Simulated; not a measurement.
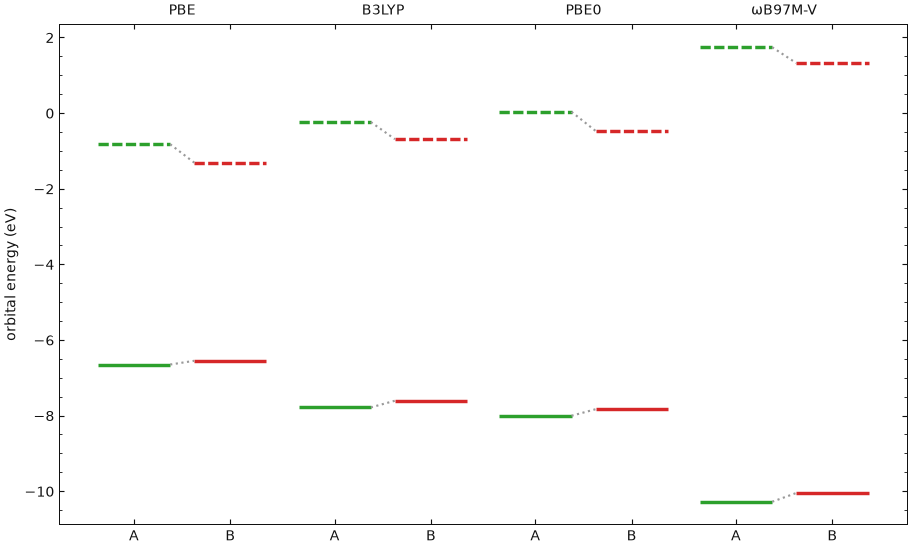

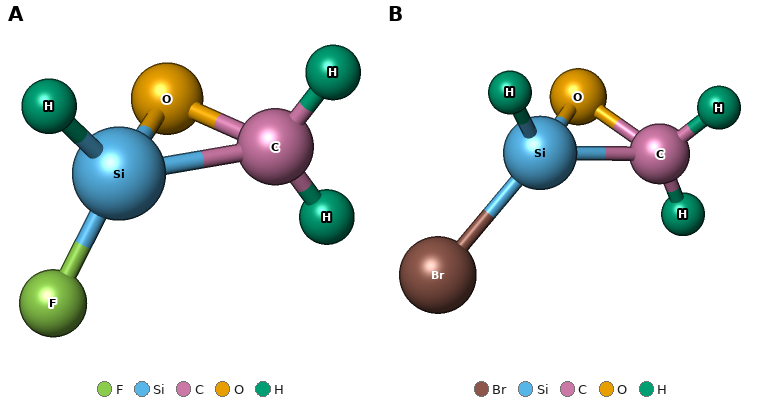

One change: A, CH₃FOSi (SMILES F[Si@H]1CO1), becomes B, CH₃BrOSi (SMILES Br[Si@H]1CO1). F on Si is replaced by Br. HOMO (solid) and LUMO (dashed) computed in def2-TZVPP at PBE0-D4/def2-TZVP geometries, both minima by their frequencies, gas phase. Empty levels above zero depend strongly on the basis.

> What does the change do to HOMO and LUMO?

PBE: the HOMO rises by 0.10 eV, the LUMO falls by 0.49 eV, and the separation goes from 5.83 to 5.24 eV. B3LYP: the HOMO rises by 0.18 eV, the LUMO falls by 0.45 eV, and the separation goes from 7.55 to 6.92 eV. PBE0: the HOMO rises by 0.17 eV, the LUMO falls by 0.51 eV, and the separation goes from 8.04 to 7.36 eV. ωB97M-V: the HOMO rises by 0.23 eV, the LUMO falls by 0.42 eV, and the separation goes from 12.02 to 11.37 eV.

> Do the functionals agree on the effect?

They agree on the direction for both levels; the HOMO shift lies between 0.10 and 0.23 eV and the LUMO shift between −0.51 and −0.42 eV, while the separations themselves differ by up to 6.2 eV between functionals.
